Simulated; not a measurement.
The input:

```
crystal:
  lattice:
    - [4.6826109573, 0.0, 0.0]
    - [-2.3413054787, 4.0552600451, 0.0]
    - [2.3413054787, -1.3517533484, 3.8233358365]
  atoms:
    - { symbol: Cm, position: [0.0, 0.0, 0.0], spin: 7.49 }
    - { symbol: As, position: [0.25, 0.75, 0.25] }
basis:
  ecutwfc: 420
kpoints:
  mp_grid: { grid: [4, 4, 4] }
hamiltonian:
  xc: pbe
  hubbard: { sites: [{ species: Cm, l: f, u_eff: 4.0 }] }
scf:
  occupations: { method: gaussian, width: 0.05 }
output:
  forces: true
  stress: true
  eigenvalues: true
  hubbard: { sites: [{ species: Cm, l: f }] }
  populations: true
magnetization:
  spin_polarized: true
```

Command:
```bash
dft run input.yaml --threads 4 --pin off --max-ram 10240MiB --backend cpu --events-out ev --progress --plain --runs-dir out
```

How will the Cm f shell be filled?

Counting eigenvalues over 0.6 as filled, Cm has 7 filled f states (f⁷), 7 up and 0 down; the eigenvalues sum to 7.1.

The run may have settled in a state above the lowest, so this need not be the ground state. The k mesh is coarse for this system. Spin-orbit coupling is left out, which matters for Cm.

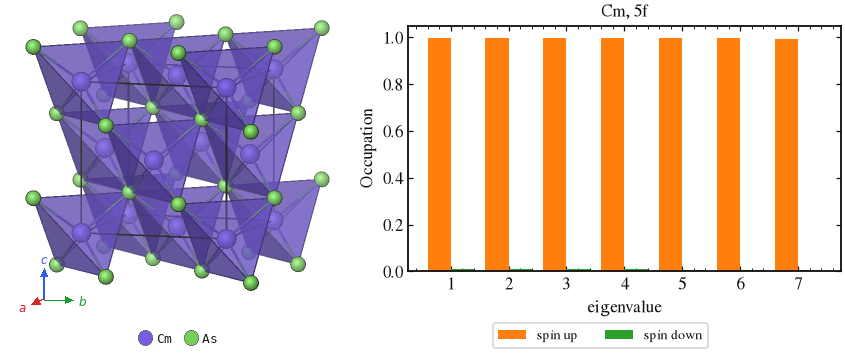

Eigenvalues of the local occupation matrix of the f shell (Löwdin-orthogonalised atomic projectors). The structure is drawn too.

Time and hardware: the PBE+U single point behind this (2 atoms in its input) needed 2.7 s of wall time on 4 threads of AMD EPYC 7R43 (Zen 3), with a peak memory of 0.47 GiB. The host was shared, so the time is rough. The program was a development build.
